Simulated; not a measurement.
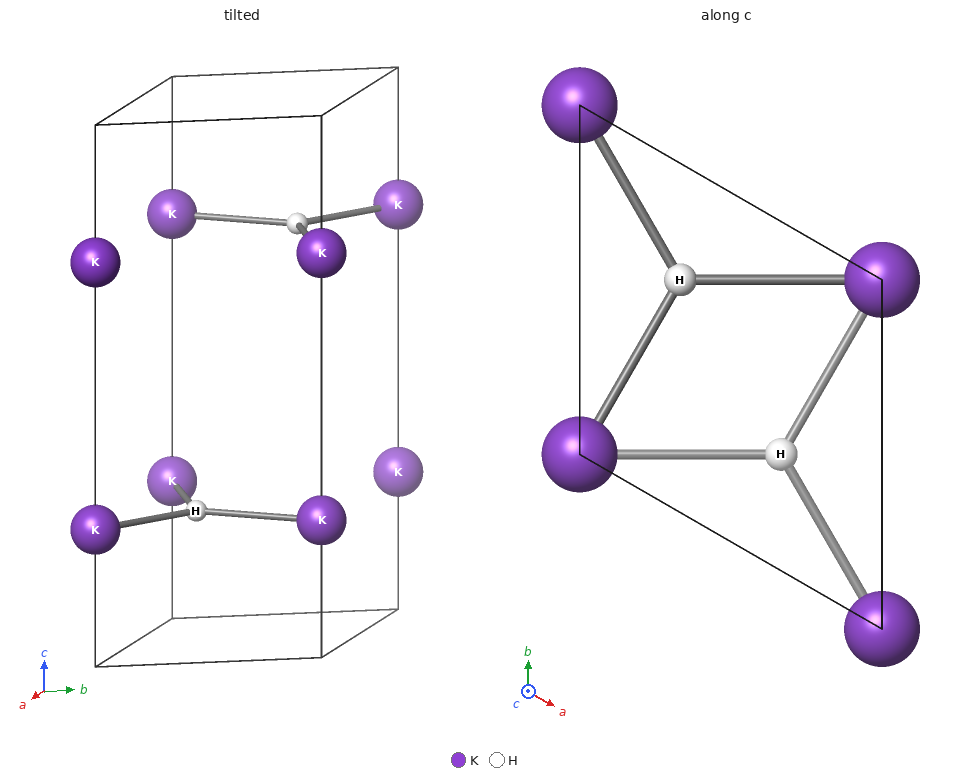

Shown here is a ball-and-stick view of the crystal, taken slightly off an axis and along the c axis. One conventional unit cell is framed, with atoms on its boundary repeated. Cell: a = 4.46 Å, b = 4.46 Å, c = 10.78 Å, α = 90.00°, β = 90.00°, γ = 120.00°.

The initial geometry was a structure type filled with these elements by a generator (whether the compound takes this form wasn't checked). Earlier steps of the study may have refined or changed the cell and positions. The program was used for an electronic-structure calculation on it.

### Characterise what is shown.

Chemical formula KH. Space group: P-3m1 (No. 164). Lattice: primitive hexagonal. In the cell are 2 K, 2 H, which makes 2 formula units. Each K atom is coordinated by three H in a trigonal planar arrangement at about 2.6 Å. The neighbours of H are three K in a trigonal planar arrangement at about 2.6 Å. The bonds build KH layers parallel to (001).

Electronic-structure method: DFT PBE, scalar-relativistic, plane waves, PAW. Parameters: wavefunction cutoff 420 eV, a 6×6×2 mesh of k-points, Gaussian smearing of 0.02 eV, no spin polarisation.

### Does it come out as a metal, or with a gap?

A semiconductor at this level, with a gap of 2.69 eV, indirect.

### How are the electrons shared out in a Bader analysis?

K +0.79 e; H -0.79 e.

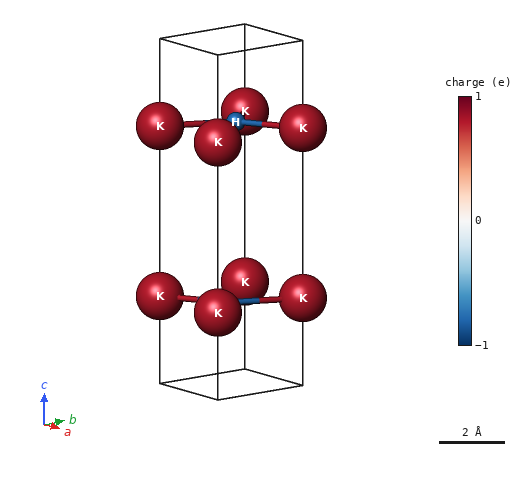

The atoms coloured by those charges. The run's cell of 4 atoms is drawn.

### Is this the optimised geometry for these settings?

Yes. The largest force is 0.01 eV/Å. The pressure is 0.0 GPa, close to zero.

The PBE single point behind this (4 atoms in its input) took 30 s on one thread of Arm Neoverse V1, with a peak memory of 0.48 GiB. Command: `dft run input.yaml --threads 1 --pin off --max-ram 2048MiB --backend cpu --events-out ev --progress --plain --runs-dir out`. The host was shared with other jobs. The program was a development build.
